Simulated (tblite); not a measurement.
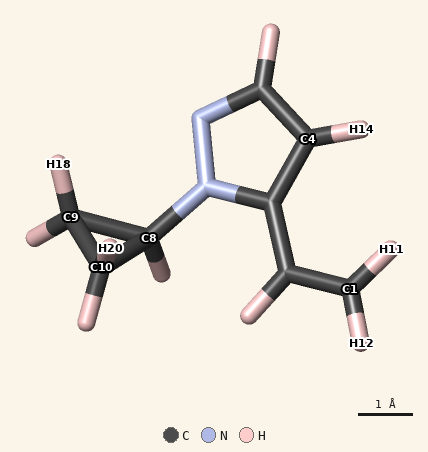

C$_{8}$H$_{10}$N$_{2}$, before the relaxation. A stick model, seen at a tilt.

Level of theory: tblite 0.8.0, GFN2-xTB geometry optimisation, gas phase.

```xyz
20

C     2.8073   -1.2809   -0.1540
C     1.4971   -0.9623   -0.2813
C     1.0460    0.3581   -0.0895
C     1.6522    1.5757    0.1808
C     0.6193    2.5198    0.2262
N    -0.5789    1.9833   -0.0267
N    -0.3045    0.6788   -0.1972
C    -1.3932   -0.2770   -0.4975
C    -2.7724   -0.1544    0.1094
C    -1.8973   -1.2942    0.5125
H     3.5612   -0.5490    0.0827
H     3.1256   -2.3058   -0.2935
H     0.7974   -1.7625   -0.5020
H     2.7118    1.7410    0.3438
H     0.6872    3.5945    0.4052
H    -1.3748   -0.5852   -1.5311
H    -3.6294   -0.3542   -0.5237
H    -2.9453    0.6379    0.8278
H    -2.1497   -2.2803    0.1566
H    -1.4650   -1.2726    1.5126
```

Question: What does the optimiser find from here?

Answer: The largest move after the best rigid fit is that of H18, 0.31 Å. Largest moves by element: H 0.31 Å, N 0.17 Å, C 0.15 Å. Near-neighbour distances that change, for instance: N7–C8 1.480 → 1.421 Å, C2–C3 1.408 → 1.441 Å, C3–N7 1.392 → 1.362 Å, C1–C2 1.354 → 1.329 Å. Among the angles between lasting bonds that change: C3–C2–H13 120.8° → 115.6°, N7–C8–C9 122.5° → 118.0°, N7–C8–C10 122.8° → 118.6°. Over 89 geometry steps the energy falls by 0.239 eV.

Step by step:

```csv
step,"E − E(0), eV"
0,0.0000
1,-0.1335
2,-0.1649
3,-0.1798
4,-0.1942
5,-0.2023
6,-0.2077
7,-0.2128
8,-0.2161
9,-0.2186
10,-0.2206
14,-0.2270
18,-0.2298
22,-0.2323
27,-0.2342
31,-0.2352
35,-0.2355
39,-0.2357
43,-0.2359
47,-0.2362
52,-0.2364
56,-0.2365
60,-0.2366
64,-0.2368
68,-0.2372
72,-0.2379
77,-0.2386
81,-0.2388
85,-0.2389
89,-0.2390
```

Final geometry:

```xyz
20

C     2.8514   -1.2763   -0.2434
C     1.5592   -0.9801   -0.3367
C     1.0027    0.3296   -0.1108
C     1.5957    1.5412    0.2200
C     0.5383    2.4458    0.3184
N    -0.6165    1.8543    0.0701
N    -0.3332    0.5831   -0.1907
C    -1.3617   -0.3473   -0.5016
C    -2.7376   -0.0740    0.0179
C    -1.9317   -1.1890    0.6081
H     3.5889   -0.5354    0.0121
H     3.2119   -2.2746   -0.4200
H     0.8462   -1.7539   -0.5896
H     2.6369    1.7389    0.3687
H     0.5692    3.4901    0.5589
H    -1.2578   -0.7935   -1.4855
H    -3.5763   -0.3160   -0.6156
H    -2.8632    0.8257    0.5982
H    -2.2061   -2.2090    0.3859
H    -1.5218   -1.0491    1.5967
```

The end point in the same view:

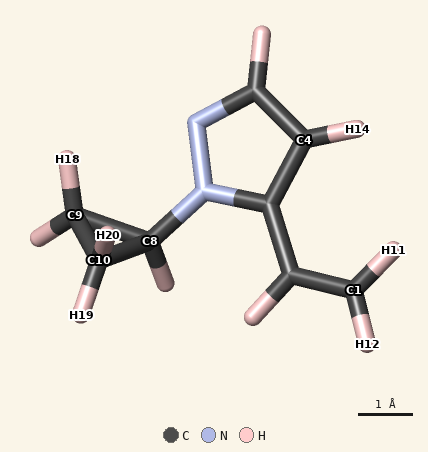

The GFN2-xTB geometry optimisation behind this (20 atoms in its input) took 0.65 s of wall time on one thread of Arm Neoverse V1, with a peak memory of 0.18 GiB. The host was shared with other jobs.
